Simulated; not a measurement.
# Phonon dispersion of KMgF₃

KMgF₃ (space group Pm3̄m, No. 221), a = 3.992 Å. The plot shows phonons computed with PBEsol by linear response on a 4 × 4 × 4 mesh of wavevectors (a plane-wave cutoff of 420 eV and 8 × 8 × 8 k-points), at the computed lattice constants. The density of states is smoothed a little.

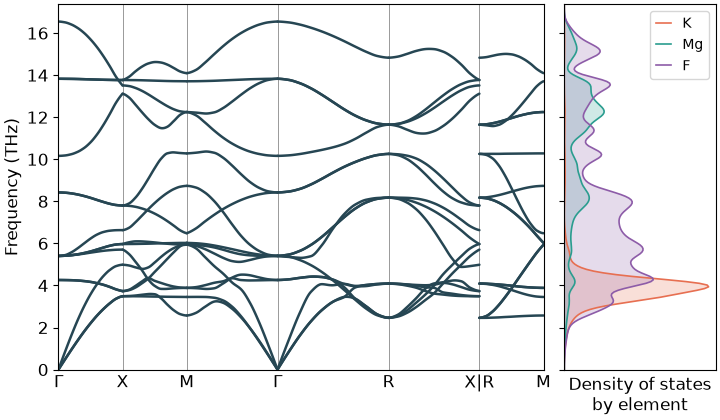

## Exercises

1. What do the slopes of the acoustic branches at Γ tell?
2. What is the highest frequency on the path, in THz and in cm⁻¹?
3. How many atoms does the primitive cell hold, judging by the number of branches?
4. Which of the acoustic branches coincide along a line from Γ?

## Answers

1. The slopes of the acoustic branches next to Γ give speeds of sound towards X of 3.8 km/s for the two transverse waves and 6.6 km/s for the longitudinal one.
2. 16.55 THz, which is 552 cm⁻¹.
3. Five: there are 15 branches, three for each atom.
4. Along Γ–X, for example, the two lowest branches coincide: they are the transverse acoustic pair, which reaches 3.49 THz at X.

Close to Γ the long-range electric field of the longitudinal optical vibrations matters: towards X the highest mode starts at 16.55 THz, while without that field no zone-centre mode would lie above 13.83 THz.

Cost of the run (DFPT phonons, PBEsol, KMgF3, 5 atoms, k-mesh 8×8×8, cutoff 420 eV, q-mesh 4×4×4): 8.5 min of wall time on 4 threads of Arm Neoverse V2, shared host.
